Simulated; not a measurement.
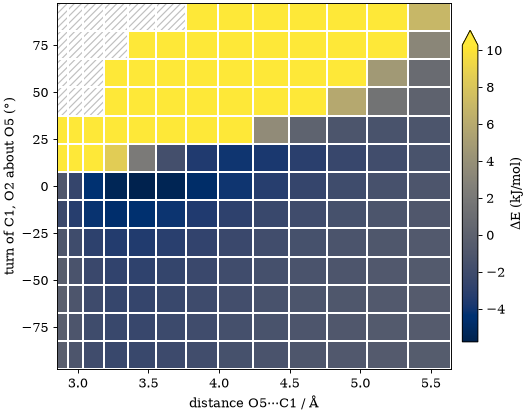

Energy landscape of the pair CO···CH₃NO. The turn is about an axis along (−0.74, 0.67, −0.06) in the frame of the relaxed pair, normal to the line between the partners. First axis: distance O5···C1. Second axis: turn of C1, O2 about O5. Grid: 13 × 13 points. At 16 points there is no value (left out of the scan, as a rule where atoms come close). Energies are in kJ/mol, from the two partners far apart, frozen as in the relaxed pair, each in its own basis (no counterpoise correction). Energies and slopes of some neighbouring points disagree (a jump in structure or state, or too coarse a mesh). Method: RHF/def2-SVPD.

In the figure: one coloured cell a grid point, one colour for all values above the top of the scale, hatched blanks where no value was computed. 

Q: Where are the lowest and the highest points?

A: The lowest grid point is at distance O5···C1 = 3.448 Å, turn of C1, O2 about O5 = 0°, −6 kJ/mol from the two partners far apart, frozen as in the relaxed pair, each in its own basis (no counterpoise correction). The highest grid point, distance O5···C1 = 3.263 Å, turn of C1, O2 about O5 = 60°, lies 1558 kJ/mol above the lowest.

The values on the grid:

```csv
"turn of C1, O2 about O5 ↓, distance O5···C1 →",2.890,2.970,3.102,3.263,3.448,3.653,3.875,4.112,4.364,4.628,4.904,5.192,5.490
90,–,–,–,–,–,–,1245,551,248,109,45,18,7
75,–,–,–,–,1510,1026,673,385,190,84,33,11,3
60,–,–,–,1553,1057,686,396,205,96,40,15,5,1
45,–,–,–,1019,599,336,178,88,40,16,6,2,0
30,342,291,219,151,94,53,26,11,4,0,−1,−1,−1
15,35,27,17,8,2,−2,−4,−4,−4,−3,−2,−2,−1
0,−1,−3,−4,−5,−6,−6,−5,−4,−3,−3,−2,−2,−1
−15,−2,−3,−4,−5,−5,−4,−4,−3,−2,−2,−2,−1,−1
−30,−1,−2,−3,−3,−3,−3,−3,−2,−2,−2,−1,−1,−1
−45,0,−1,−2,−3,−3,−3,−2,−2,−2,−1,−1,−1,−1
−60,0,−1,−2,−2,−3,−2,−2,−2,−1,−1,−1,−1,−1
−75,0,−1,−2,−2,−2,−2,−2,−2,−1,−1,−1,−1,−1
−90,0,−1,−2,−2,−2,−2,−2,−2,−1,−1,−1,−1,−1
```

Each point was launched as `dft run input.yaml --threads 1 --pin off --max-ram 2560MiB --backend cpu --events-out ev --progress --plain --runs-dir out`. The whole map (153 points run) took 8.7 min on 1 thread of Arm Neoverse V1, with other jobs on the host.
